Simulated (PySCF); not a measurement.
# What a change does: single-point calculation on BCl2F

System: BCl2F.
Method of the first run: RKS PBE-D4/def2-TZVPP, density fitting (PySCF 2.14.0).

The geometry comes from this level: PBE0-D4/def2-TZVP. Text and figures count atoms from 1; the logs count them from 0 in places.

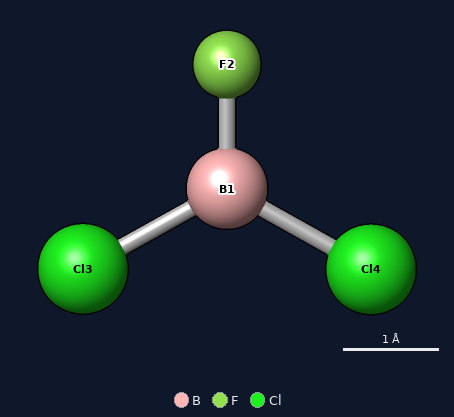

Fig. 1: The structure as given in the input (ball-and-stick view, seen on its broad side; atoms are numbered from 1 in the order of the input). Bond lengths as drawn: B–Cl 1.74 Å and B–F 1.31 Å.

## Input file, the first run
```python
import json, numpy as np
from pyscf import gto, scf, dft, mp, cc
EV, BOHR = 27.211386245988, 0.529177210903
mol = gto.M(atom="""
B 0.280696 1.481804 -1.264566
F 1.371578 0.864699 -1.646446
Cl -1.221997 1.123769 -2.062789
Cl 0.368150 2.639736 0.029592
""", basis="def2-tzvpp", charge=0, spin=0, max_memory=8670, verbose=0)
def mean_field(mol, dm=None):
    mf = dft.RKS(mol, xc="pbe").density_fit()
    mf.conv_tol = 1e-9; mf.grids.level = 4
    mf.kernel(dm0=dm)
    if not mf.converged: mf = mf.newton().run(mf.mo_coeff, mf.mo_occ)
    assert mf.converged
    return mf
def d4(mol):
    from pyscf.dispersion.dftd4 import DFTD4Dispersion
    real = gto.M(atom=[(mol.atom_pure_symbol(i), mol.atom_coord(i)) for i in range(4)], unit='B', charge=mol.charge, spin=None, basis='def2-svp', verbose=0)
    r = DFTD4Dispersion(real, xc="pbe", atm=True).get_dispersion(grad=True); return r["energy"], r["gradient"]
def energy_and_gradient(mol, dm=None):
    mf = mean_field(mol, dm); e, g = d4(mol)
    return mf, (mf.e_tot + e) * EV, (mf.nuc_grad_method().kernel()[:4] + g) * EV / BOHR
out = {}
mf = mean_field(mol); e = d4(mol)[0]
out.update(energy=(mf.e_tot + e) * EV, converged=True, dispersion=e * EV)
out['s2'] = mf.spin_square()[0]; out['nelec'] = mol.nelec
print(f"Total energy {out['energy']:.6f} eV, <S^2> {out['s2']:.4f}")
json.dump(out, open("out.json", "w"), default=float)
```

Launched with:
```bash
OMP_NUM_THREADS=4 python run.py
```

Hardware: 4 threads of Intel Xeon @ 2.50GHz, 180 GiB of memory available, shared host.

## Output (the first run)
```
Total energy -28430.791940 eV, <S^2> 0.0000
```

The input of the second run differs as follows (lines with − go, lines with + come):
```diff
-    mf = dft.RKS(mol, xc="pbe").density_fit()
+    mf = dft.RKS(mol, xc="pbe0").density_fit()
-    r = DFTD4Dispersion(real, xc="pbe", atm=True).get_dispersion(grad=True); return r["energy"], r["gradient"]
+    r = DFTD4Dispersion(real, xc="pbe0", atm=True).get_dispersion(grad=True); return r["energy"], r["gradient"]
```

How does the second run compare with the first run?

The total energies belong to different models, so their difference says nothing on which is more stable or more accurate. The functional changes from PBE to PBE0.

## Output (the second run)
```
Total energy -28432.883990 eV, <S^2> 0.0000
```

## The two runs side by side

| quantity | the first run | the second run |
| --- | --- | --- |
| outcome | converged | converged |
| total energy (hartree) | −1044.812333 | −1044.889214 |
| basis functions | 146 | 146 |
| wall time (shared host) | 13 s | 11 s |
